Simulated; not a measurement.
# TlIr: from a guess to a relaxed structure, part 3 of 3

Where does this trial cell of TlIr go when cell and atoms are let free?

DFT PBE, scalar-relativistic, plane waves, PAW. Earlier steps stand in the parts before.

## Step 4: Spin check on a coarse mesh

input.yaml reads:

```yaml
crystal:
  lattice:
    - [3.1250894571, 0.0, 0.0]
    - [0.0, 3.1250894571, 0.0]
    - [0.0, 0.0, 3.7642225098]
  atoms:
    - { symbol: Tl, position: [0.5, 0.5, 0.5] }
    - { symbol: Ir, position: [0.0, 0.0, 0.0], spin: 1.0 }
basis:
  ecutwfc: 420
kpoints:
  mp_grid: { grid: [6, 6, 4] }
hamiltonian:
  xc: pbe
scf:
  occupations: { method: gaussian, width: 0.1 }
  lower_state_search: "off"
output:
  forces: true
  stress: true
  eigenvalues: true
  populations: true
magnetization:
  spin_polarized: true
```

Run with:

```console
> dft run input.yaml --threads 1 --pin off --max-ram 2560MiB --backend cpu --events-out ev --progress --plain --runs-dir out
```

Standard output, cut to the lines that bear on the results:

```text
[...]
SCF converged after 14 iterations
Magnetization: -0.0000 μB (15.0000 up, 15.0000 down)
Absolute magnetization: 0.0000 μB (∫|ρ↑−ρ↓|, with the PAW one-centre terms)
Spin contamination: 0.0000 ħ² per cell (⟨S²⟩ above its minimum at these occupations)
Per-site moments (μB) at R_I (Å): [(-1.6397395897635618e-7, 1.197347232780409), (-1.7250487085829479e-6, 1.197347232780409)]
Free energy (F): -23378.234818 eV
[...]
  P = ⅓ Tr σ = 0.4201 GPa (4.201 kbar)
--- Band table (eV; the first three rows and the last of 60) ---
  k-point 0 ↑: bands = ["-73.2637", "-30.1746", "-30.1746", "-30.1691", "5.6616", "5.9195", "6.6548", "6.6548", "6.8449", "6.8840", "14.8179", "15.1400", "17.3559", "17.3559", "17.7834", "19.3173", "23.6834", "24.0003", "24.0003", "31.2455"]
[...]
--- Löwdin populations: 2 sites ---
  site symbol       q [e]    m [muB]
     0     Tl     13.1975    -0.0000
     1     Ir     16.6934    -0.0000
  spilling = 0.003636 (of n_electrons = 30.000000)
```

Run time: 7.2 s. Hardware: 1 thread of Intel Xeon Platinum 8259CL at 2.50GHz (Skylake/Cascade Lake), shared host; peak memory 0.34 GiB.

By site:

| atom | Löwdin electrons |
| --- | --- |
| Tl1 | 13.20 |
| Ir2 | 16.69 |

The same cell is solved with trial moments on Ir. The largest site moment that stays is 0.00 μB and the cell's total 0.00 μB. The workflow keeps spin only above 0.25 μB on a site, so the next run goes without spin.

## Step 5: Full relaxation

The end of the coarse run is made exact in the group found at a tolerance of 0.06 Å and reduced to its primitive cell, now 2 atoms.

input.yaml reads:

```yaml
crystal:
  lattice:
    - [3.1250894571, 0.0, 0.0]
    - [0.0, 3.1250894571, 0.0]
    - [0.0, 0.0, 3.7642225098]
  atoms:
    - { symbol: Tl, position: [0.5, 0.5, 0.5] }
    - { symbol: Ir, position: [0.0, 0.0, 0.0] }
basis:
  ecutwfc: 420
kpoints:
  mp_grid: { grid: [18, 18, 14] }
hamiltonian:
  xc: pbe
scf:
  occupations: { method: gaussian, width: 0.1 }
output:
  forces: true
  stress: true
  eigenvalues: true
  write_density: true
  write_potential: true
  elf: true
  volumetric_format: npy
relax:
  adjacent_minimum: "off"
  f_tol: 0.01
  max_steps: 80
  cell: { stress_tol: 0.05 }
```

Run with:

```console
> dft run input.yaml --threads 1 --pin off --max-ram 2560MiB --backend cpu --events-out ev --progress --plain --runs-dir out
```

Standard output:

```text
Warning: RAYON_NUM_THREADS=1 ignored (pool sized by the plan → 1); use --threads N
Engine: dft, x86_64-unknown-linux-gnu
Pseudopotentials: kind: paw
Pseudopotential: Tl, paw, valence charge 13, recommended cutoff 420 eV (normal), Tl.paw
Pseudopotential: Ir, paw, valence charge 17, recommended cutoff 420 eV (normal), Ir.paw
Functional definition: PBE
  parameter kappa = 0.804
  parameter beta = 0.06672455060314922
  exchange = pbe_x(kappa = kappa, mu = beta*pi^2/3)
  correlation = pbe_c(beta = beta)
Crystal: 2 atoms, lattice volume = 36.762 Å³
Basis set: ecut = 420 eV, 733 PW (Γ), exchange–correlation on 48×48×54 points (8 copies of the dense FFT grid, shifted against one another)
Bands: 19, of which v1, the nominal top of the filled ones, is band 15 counted from 1 (14 counted from 0)
Symmetry: 16 space group operations
Space group: P4/mmm (ITA 123), of the structure as read, at distance tolerance 3.3e-5 Å
k-points: 440 of 4536
Non-local potential: Tl, projectors of the file, l = 0: 2, l = 1: 2, l = 2: 2, l = 3: 1
Non-local potential: Ir, projectors of the file, l = 0: 3, l = 1: 2, l = 2: 2, l = 3: 1
PAW form: soft (Blöchl's): semilocal exchange-correlation on the pseudo side does not see the compensation charge
PAW one-centre angular grid: Tl, 590 points (default); XC on 64 Gauss nodes
PAW one-centre angular grid: Ir, 590 points (default); XC on 64 Gauss nodes
Initial density: superposition of atomic densities (neutral atoms: chi_scale 0, normalization atom), corrected by the library's trained network
Initial wavefunctions: pseudopotential atomic-orbital guess
Functional: x = pbe(κ = 0.804, μ = 0.2195149727645171), c = pbe(β = 0.06672455060314922)
SCF iter   1: F=—  HF=-23378.207153 eV  |F-HF|=—  |Δ(HF+E_count)|=         —  Δρ=2.36e-3  dr2=8.61e-4  ethr=1.77e-3  ⟨swp⟩=4.8  Hψ=34322  notcnv=0
preconditioner: auto → Kerker (q_TF=auto, 2.637 Å⁻¹)  [metal: Δε(μ)=0.002 eV  Ē_g=11.862 eV  σ=0.100 eV  W_gap=0.01  n_scr=14 (ndim 8)  ℏωp=28.7 eV  f_vac=0.000  D(μ)=0.75/eV (n_scr^D=2)]
SCF iter   2: F=—  HF=-23378.208715 eV  |F-HF|=—  |Δ(HF+E_count)|=   1.56e-3  Δρ=1.28e-3  dr2=2.23e-4  ethr=2.87e-6  ⟨swp⟩=2.4  Hψ=17513  notcnv=0
SCF iter   3: F=—  HF=-23378.208896 eV  |F-HF|=—  |Δ(HF+E_count)|=   1.81e-4  Δρ=2.93e-4  dr2=2.78e-5  ethr=7.44e-7  ⟨swp⟩=2.0  Hψ=12234  notcnv=0
SCF iter   4: F=—  HF=-23378.208887 eV  |F-HF|=—  |Δ(HF+E_count)|=   9.10e-6  Δρ=8.10e-5  dr2=1.86e-6  ethr=9.27e-8  ⟨swp⟩=2.0  Hψ=10267  notcnv=0
SCF iter   5: F=—  HF=-23378.208887 eV  |F-HF|=—  |Δ(HF+E_count)|=   1.70e-8  Δρ=1.96e-5  dr2=1.66e-7  ethr=6.20e-9  ⟨swp⟩=2.4  Hψ=11009  notcnv=0
SCF iter   6: F=-23378.208887 eV  HF=-23378.208887 eV  |F-HF|=8.05e-9  |Δ(HF+E_count)|=  6.51e-10  Δρ=6.17e-6  dr2=1.88e-8  ethr=3.33e-10  ⟨swp⟩=7.1  Hψ=45301  notcnv=0
SCF 1 converged in 6 iterations: F = -23378.208887 eV  dr2 = 1.88e-8
relax step   1: F+E_penalty+E_count = -23378.20888662 eV  Δ(F+E_penalty+E_count) = +0.000e0 eV  max|allowed force component| = 1.676e-29 eV/Å  Δτ_max = 0.0000 Å  P = +0.509 GPa  Ω = 36.762 Å³  (6 SCF iters, dr2 threshold 1.00e-7 eV, accepted)
Crystal: 2 atoms, lattice volume = 37.194 Å³
Basis set: ecut = 420 eV, 709 PW (Γ), exchange–correlation on 48×48×54 points (8 copies of the dense FFT grid, shifted against one another)
Initial density: handed on by an earlier stage of this run
Initial wavefunctions: those handed on with the density
iter 1 solved again at ethr=1.27e-6 eV; its pass at ethr=3.10e-3 eV (dr2=3.80e-4 eV) is discarded
SCF iter   1: F=—  HF=-23378.209961 eV  |F-HF|=—  |Δ(HF+E_count)|=         —  Δρ=1.39e-3  dr2=2.41e-4  ethr=1.27e-6  ⟨swp⟩=2.0  Hψ=51760  notcnv=0
preconditioner: auto → Kerker (q_TF=auto, 2.632 Å⁻¹)  [metal: Δε(μ)=0.004 eV  Ē_g=11.754 eV  σ=0.100 eV  W_gap=0.02  n_scr=14 (ndim 8)  ℏωp=28.6 eV  f_vac=0.000  D(μ)=0.80/eV (n_scr^D=2)]
SCF iter   2: F=—  HF=-23378.209959 eV  |F-HF|=—  |Δ(HF+E_count)|=   2.43e-6  Δρ=7.96e-4  dr2=9.15e-5  ethr=8.04e-7  ⟨swp⟩=1.0  Hψ=8360  notcnv=0
SCF iter   3: F=—  HF=-23378.209946 eV  |F-HF|=—  |Δ(HF+E_count)|=   1.29e-5  Δρ=7.48e-5  dr2=2.33e-6  ethr=3.05e-7  ⟨swp⟩=1.8  Hψ=10170  notcnv=0
SCF iter   4: F=-23378.209946 eV  HF=-23378.209946 eV  |F-HF|=7.14e-8  |Δ(HF+E_count)|=   2.47e-7  Δρ=1.56e-5  dr2=1.35e-7  ethr=6.67e-10  ⟨swp⟩=6.1  Hψ=51827  notcnv=0
SCF 2 converged in 4 iterations: F = -23378.209946 eV  dr2 = 1.35e-7
relax step   2: F+E_penalty+E_count = -23378.20994563 eV  Δ(F+E_penalty+E_count) = -1.059e-3 eV  max|allowed force component| = 5.206e-29 eV/Å  Δτ_max = 0.0000 Å  P = -1.201 GPa  Ω = 37.194 Å³  energy of the carried Pulay correction = -2.201e-4 eV  (4 SCF iters, dr2 threshold 2.00e-7 eV, accepted)
Crystal: 2 atoms, lattice volume = 36.900 Å³
iter 1 solved again at ethr=2.57e-7 eV; its pass at ethr=3.10e-3 eV (dr2=7.71e-5 eV) is discarded
SCF iter   1: F=—  HF=-23378.211275 eV  |F-HF|=—  |Δ(HF+E_count)|=         —  Δρ=3.53e-4  dr2=7.43e-5  ethr=2.57e-7  ⟨swp⟩=2.0  Hψ=44340  notcnv=0
preconditioner: auto → Kerker (q_TF=auto, 2.636 Å⁻¹)  [metal: Δε(μ)=0.004 eV  Ē_g=11.811 eV  σ=0.100 eV  W_gap=0.02  n_scr=14 (ndim 8)  ℏωp=28.7 eV  f_vac=0.000  D(μ)=0.79/eV (n_scr^D=2)]
SCF iter   2: F=—  HF=-23378.211251 eV  |F-HF|=—  |Δ(HF+E_count)|=   2.41e-5  Δρ=2.26e-4  dr2=2.18e-5  ethr=2.48e-7  ⟨swp⟩=1.0  Hψ=8364  notcnv=0
SCF iter   3: F=—  HF=-23378.211245 eV  |F-HF|=—  |Δ(HF+E_count)|=   6.70e-6  Δρ=5.83e-5  dr2=2.42e-6  ethr=7.26e-8  ⟨swp⟩=1.9  Hψ=10919  notcnv=0
SCF iter   4: F=-23378.211244 eV  HF=-23378.211244 eV  |F-HF|=1.15e-8  |Δ(HF+E_count)|=   6.37e-7  Δρ=1.40e-5  dr2=5.34e-8  ethr=6.67e-10  ⟨swp⟩=6.2  Hψ=50699  notcnv=0
SCF 3 converged in 4 iterations: F = -23378.211244 eV  dr2 = 5.34e-8
relax step   3: F+E_penalty+E_count = -23378.21124388 eV  Δ(F+E_penalty+E_count) = -1.298e-3 eV  max|allowed force component| = 7.810e-29 eV/Å  Δτ_max = 0.0000 Å  P = -0.046 GPa  Ω = 36.900 Å³  energy of the carried Pulay correction = -7.582e-5 eV  (4 SCF iters, dr2 threshold 2.00e-7 eV, accepted)
Crystal: 2 atoms, lattice volume = 36.888 Å³
iter 1 solved again at ethr=1.01e-9 eV; its pass at ethr=3.10e-3 eV (dr2=3.03e-7 eV) is discarded
SCF iter   1: F=—  HF=-23378.211261 eV  |F-HF|=—  |Δ(HF+E_count)|=         —  Δρ=2.11e-5  dr2=2.60e-7  ethr=1.01e-9  ⟨swp⟩=2.0  Hψ=43354  notcnv=0
preconditioner: auto → Kerker (q_TF=auto, 2.636 Å⁻¹)  [metal: Δε(μ)=0.004 eV  Ē_g=11.816 eV  σ=0.100 eV  W_gap=0.02  n_scr=14 (ndim 8)  ℏωp=28.7 eV  f_vac=0.000  D(μ)=0.79/eV (n_scr^D=2)]
SCF iter   2: F=—  HF=-23378.211251 eV  |F-HF|=—  |Δ(HF+E_count)|=   9.60e-6  Δρ=1.40e-5  dr2=9.58e-8  ethr=8.68e-10  ⟨swp⟩=1.0  Hψ=8360  notcnv=0
SCF iter   3: F=—  HF=-23378.211251 eV  |F-HF|=—  |Δ(HF+E_count)|=   2.42e-8  Δρ=3.58e-6  dr2=9.56e-9  ethr=3.19e-10  ⟨swp⟩=2.0  Hψ=13019  notcnv=0
SCF iter   4: F=-23378.211251 eV  HF=-23378.211251 eV  |F-HF|=1.09e-11  |Δ(HF+E_count)|=   2.14e-9  Δρ=7.57e-7  dr2=9.12e-11  ethr=2.37e-11  ⟨swp⟩=6.0  Hψ=40458  notcnv=0
SCF 4 converged in 4 iterations: F = -23378.211251 eV  dr2 = 9.12e-11
relax step   4: F+E_penalty+E_count = -23378.21125138 eV  Δ(F+E_penalty+E_count) = -7.500e-6 eV  max|allowed force component| = 5.680e-29 eV/Å  Δτ_max = 0.0000 Å  P = +0.001 GPa  Ω = 36.888 Å³  energy of the carried Pulay correction = -7.010e-5 eV  (4 SCF iters, dr2 threshold 7.11e-9 eV, accepted)
Basis set: ecut = 420 eV, 709 PW (Γ), exchange–correlation on 48×48×50 points (8 copies of the dense FFT grid, shifted against one another)
Initial wavefunctions: pseudopotential atomic-orbital guess (no wavefunctions were taken with the density)
iter 1 solved again at ethr=2.89e-8 eV; its pass at ethr=3.10e-3 eV (dr2=8.68e-6 eV) is discarded
SCF iter   1: F=—  HF=-23378.211337 eV  |F-HF|=—  |Δ(HF+E_count)|=         —  Δρ=8.96e-5  dr2=1.24e-7  ethr=2.89e-8  ⟨swp⟩=3.0  Hψ=58109  notcnv=0
SCF iter   2: F=—  HF=-23378.211320 eV  |F-HF|=—  |Δ(HF+E_count)|=   1.69e-5  Δρ=4.57e-5  dr2=3.19e-8  ethr=4.14e-10  ⟨swp⟩=2.3  Hψ=14107  notcnv=0
SCF iter   3: F=—  HF=-23378.211322 eV  |F-HF|=—  |Δ(HF+E_count)|=   2.09e-6  Δρ=1.37e-6  dr2=2.04e-10  ethr=1.06e-10  ⟨swp⟩=2.2  Hψ=12791  notcnv=0
SCF iter   4: F=—  HF=-23378.211322 eV  |F-HF|=—  |Δ(HF+E_count)|=  5.82e-10  Δρ=3.20e-7  dr2=4.75e-11  ethr=1.00e-12  ⟨swp⟩=6.2  Hψ=38951  notcnv=0
SCF iter   5: F=-23378.211322 eV  HF=-23378.211322 eV  |F-HF|=1.09e-11  |Δ(HF+E_count)|=  2.18e-11  Δρ=1.00e-7  dr2=2.06e-12  ethr=1.00e-12  ⟨swp⟩=5.0  Hψ=31732  notcnv=0
SCF 5 converged in 5 iterations: F = -23378.211322 eV  dr2 = 2.06e-12
relax step   5: F+E_penalty+E_count = -23378.21132198 eV  Δ(F+E_penalty+E_count) = -7.060e-5 eV  max|allowed force component| = 1.538e-29 eV/Å  Δτ_max = 0.0000 Å  P = -0.001 GPa  Ω = 36.888 Å³  stress off target by 2.61e-3 GPa  SCF on the basis re-selected at this cell (its energy is not comparable with the rows above)  (5 SCF iters)
basis re-selected at this cell: Δ(F+E_penalty+E_count) = -7.060e-5 eV, ΔP = -0.002 GPa vs the last step (what re-selecting the basis moved, of the pressure what is left beyond the Pulay correction that the steps carried, after the strain that the cell walked since its last selection, with what the two solves' SCF thresholds leave and, on support functions, any second-order correction that the steps lacked; it is no measure of the basis error at this ecutwfc). The dense FFT grid was sized anew with the basis: this SCF ran on 24×24×25 points, the steps before it on 24×24×27, so part of this shift can come from that change (see relax.cell in the input reference). This SCF's stress stands 2.61e-3 GPa from its target on what of the cell is left free (relax.cell.stress_tol is 5.00e-2 GPa) and its largest allowed force component is 1.54e-29 eV/Å (relax.f_tol is 1.00e-2 eV/Å): within both
SCF converged after 5 iterations
Free energy (F): -23378.211322 eV
Harris-Foulkes:  -23378.211322 eV  (|F-HF|=1.09e-11)
Internal energy: -23378.207373 eV  (E = F + TS)
E sigma→0 (E₀):  -23378.209347 eV
Entropy (-TS):   -0.003949 eV (-1.975 meV/atom)
Fermi energy:    17.849907 eV
--- Per-component energies (eV) ---
  E_band       = -87.117454
  E_kinetic    = 964.596056
  E_local      = -2046.965093  (includes V_loc(G=0)·N_el)
  E_nonlocal   = 391.416625
  E_hartree    = 779.330569
  E_xc         = -496.682863
  E_vxc        = -440.163020  (∫ρ·V_xc dr)
  E_paw        = -19394.147276  (= ΣΔE_a)
  E_vpaw       = -514.663285  (= ΣTr[D̂ρ^β])
  E_aug_tail   = 0.000100  (compensation charges beyond the density's cutoff)
  E_ewald      = -3575.755491
  E_smearing   = -0.003949  (= −TS)
  E_closure    = -0.000000  (closes the sum)
  Σ components = -23378.211322   (vs F -23378.211322, Δ=0.00e0)
--- Forces (eV/Å), atoms counted from 1 ---
  atom   1  Tl     0.00000000    -0.00000000     0.00000000
  atom   2  Ir    -0.00000000    -0.00000000     0.00000000
  max |Σ_I F_I| component: 1.34e-29 eV/Å
--- Stress (GPa, compression-positive) ---
        0.000302      -0.000000      -0.000000
       -0.000000       0.000302      -0.000000
       -0.000000      -0.000000      -0.002614
  P = ⅓ Tr σ = -0.0007 GPa (-0.007 kbar)
--- Band table (eV; the first three rows and the last of 440) ---
  k-point 0: bands = ["-73.3800", "-30.2953", "-30.2953", "-30.2797", "5.6598", "5.8970", "6.6043", "6.6043", "6.7781", "6.8369", "14.7671", "15.0922", "17.2400", "17.2400", "17.6128", "19.5446", "23.7052", "23.7052", "23.7776"]
  k-point 1: bands = ["-73.3800", "-30.2952", "-30.2952", "-30.2804", "5.6638", "5.9088", "6.6041", "6.6041", "6.7797", "6.9104", "14.7540", "15.0325", "17.1700", "17.1700", "17.6056", "19.0822", "23.8759", "23.8759", "24.3877"]
  k-point 2: bands = ["-73.3800", "-30.2952", "-30.2952", "-30.2821", "5.6751", "5.9422", "6.6038", "6.6038", "6.7843", "7.1296", "14.7171", "14.8082", "16.9862", "16.9862", "17.5856", "18.2077", "24.3608", "24.3608", "25.7324"]
  k-point 439: bands = ["-73.3750", "-30.3704", "-30.3704", "-30.2763", "5.9289", "6.1638", "6.1638", "6.9382", "7.1980", "13.4782", "13.6205", "13.6205", "15.9689", "17.4274", "18.4971", "22.1503", "22.5254", "22.5254", "22.9978"]
--- Relaxed structure (4 steps of the walk, 4 accepted, 1 SCFs on fresh bases) ---
  F+E_penalty+E_count = -23378.21132198 eV   max|allowed force component| = 1.538e-29 eV/Å   (the final SCF, on the basis selected at the relaxed cell)
  cell:  # Å, volume = 36.8883 Å³
    - [3.151491966723662, -2.7434347456742714e-34, 0.0]
    - [-2.7292933294594555e-34, 3.151491966723662, 0.0]
    - [0.0, 0.0, 3.7141274881844826]
  atoms:
    - { symbol: Tl, position: [0.5, 0.5, 0.5000000000000001] }
    - { symbol: Ir, position: [-7.75164612542819e-35, 1.552736568602852e-35, 0.0] }
```

Run time: 1.7 min. Hardware: 1 thread of Intel Xeon Platinum 8259CL at 2.50GHz (Skylake/Cascade Lake), shared host; peak memory 0.62 GiB.

Relaxation path:

```csv
step,E - E(step 1) (eV/cell),largest force component (eV/Å),pressure (GPa),volume (Å³)
1,0.0000,0.0000,0.51,36.76
2,-0.0011,0.0000,-1.20,37.19
3,-0.0024,0.0000,-0.05,36.90
4,-0.0024,0.0000,0.00,36.89
5,-0.0024,0.0000,0.00,36.89
```

Step 1 is the start. Step 5 repeats the geometry before it on a plane-wave basis chosen anew for that cell, so its energy need not be comparable with the rows above.

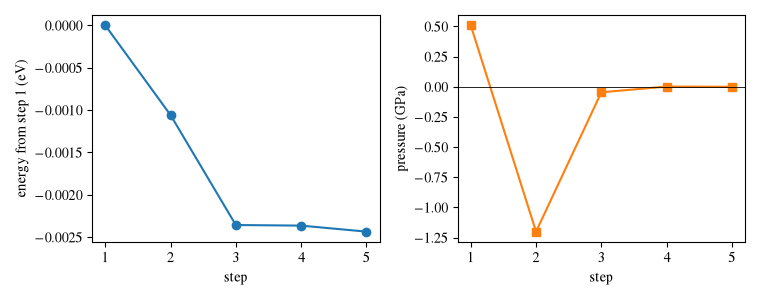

Energy and pressure along the relaxation.

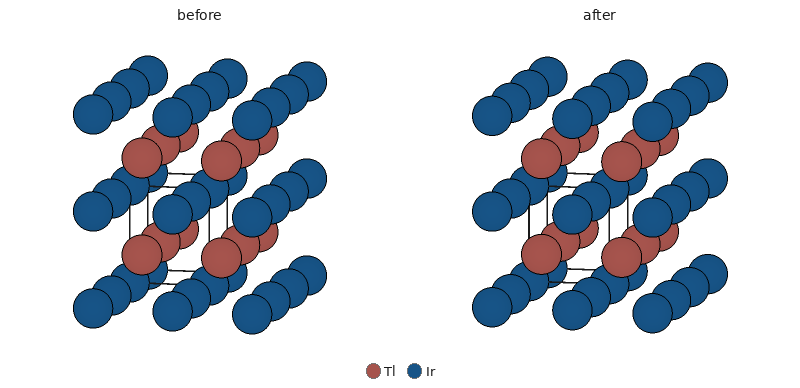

The structure before (left) and after (right) the relaxation, drawn at the same scale. The change is too small to see at this scale.

|  | before | after | change |
| --- | --- | --- | --- |
| a (Å) | 3.125 | 3.151 | +0.8 % |
| b (Å) | 3.125 | 3.151 | +0.8 % |
| c (Å) | 3.764 | 3.714 | -1.3 % |
| volume (Å³/atom) | 18.38 | 18.44 | +0.3 % |
| shortest distance (Å) | 2.903 | 2.901 | -0.1 % |
| space group (0.01 Å) | P4/mmm | P4/mmm | same |

Forces and stress were held to the start's 16 operations: a distortion of lower symmetry was not tested.

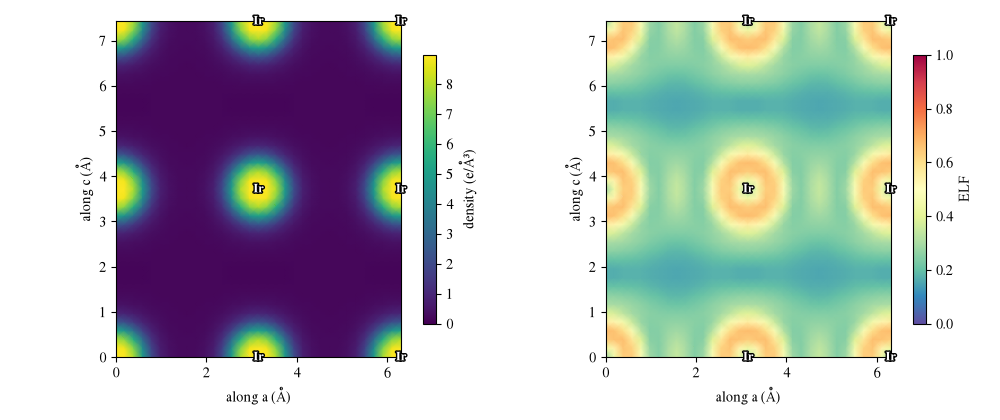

Density (left) and ELF (right) in a lattice plane of the grid's cell (edges 3.15 and 3.71 Å, at 0.000 of the third edge), which holds Ir. Only atoms in the plane are labelled. Both are smooth fields of the valence electrons: close to the nuclei they are not physical.

## Step 6: Changing settings: ecutwfc 600 eV, chi_scale 0.3

Edit input.yaml of step 5 so:

```diff
@@ -9,3 +9,3 @@
 basis:
-  ecutwfc: 420
+  ecutwfc: "600 eV"
 kpoints:
@@ -16,10 +16,7 @@
   occupations: { method: gaussian, width: 0.1 }
+  initial_density: { chi_scale: 0.3 }
 output:
   forces: true
+  eigenvalues: true
   stress: true
-  eigenvalues: true
-  write_density: true
-  write_potential: true
-  elf: true
-  volumetric_format: npy
 relax:
```

Run with:

```console
> dft run input.yaml --threads 1 --pin off --max-ram 2560MiB --backend cpu --events-out ev --progress --plain --runs-dir out
```

Standard output, cut to the lines that bear on the results:

```text
Warning: RAYON_NUM_THREADS=1 ignored (pool sized by the plan → 1); use --threads N
[...]
Pseudopotentials: kind: paw
Pseudopotential: Tl, paw, valence charge 13, recommended cutoff 420 eV (normal), Tl.paw
Pseudopotential: Ir, paw, valence charge 17, recommended cutoff 420 eV (normal), Ir.paw
Functional definition: PBE
[...]
Crystal: 2 atoms, lattice volume = 36.762 Å³
[...]
--- Relaxed structure (3 steps of the walk, 3 accepted, 1 SCFs on fresh bases) ---
  F+E_penalty+E_count = -23378.21541291 eV   max|allowed force component| = 3.155e-30 eV/Å   (the final SCF, on the basis selected at the relaxed cell)
  cell:  # Å, volume = 36.8948 Å³
    - [3.151575870996085, 0.0, 0.0]
    - [0.0, 3.151575870996085, 0.0]
    - [0.0, 0.0, 3.7145744919775607]
  atoms:
    - { symbol: Tl, position: [0.5, 0.5, 0.49999999999999994] }
    - { symbol: Ir, position: [-2.465119761626853e-34, 0.0, 0.0] }
```

Run time: 2.4 min. Hardware: 1 thread of Intel Xeon Platinum 8259CL at 2.50GHz (Skylake/Cascade Lake), shared host; peak memory 0.74 GiB.

| run | ending | energy change | pressure (GPa) | gap (eV) | force (eV/Å) | cycles | time |
| --- | --- | --- | --- | --- | --- | --- | --- |
| step 5 | converged | 0 | 0.0 | 0.00 | 0.00 | - | 1.7 min |
| variant | converged | -2.0 meV/atom | 0.0 | 0.00 | 0.00 | - | 2.4 min |

Changing the cutoff and start moves the energy by -2.0 meV/atom. More plane waves (600 against 420 eV) lower the energy, so the reference carries at least that much basis error.

## Step 7: Summary of results

This closing draws on all 3 parts. Changes of volume or cell count from the first structure of part 1.

| quantity | value |
| --- | --- |
| symmetry at the end (tolerance 0.05 Å) | space group P4/mmm (No. 123) |
| conventional cell | a = 3.151 Å, b = 3.151 Å, c = 3.714 Å, α = 90.00°, β = 90.00°, γ = 90.00° |
| volume | 18.44 Å³/atom |
| energy over the elements | +0.63 eV/atom |
| gap on the mesh | none (metal) |

In words: The symmetry goes from space group P4/nmm (No. 129) to space group P4/mmm (No. 123), and the volume per atom shrinks by 24.8 % from the first guess. With a positive formation energy it can't be a ground state. No finished test with a distortion of lower symmetry is shown, so the end may be a saddle point. The runs treat Ir, Tl without spin-orbit coupling. Other magnetic orders were not searched.
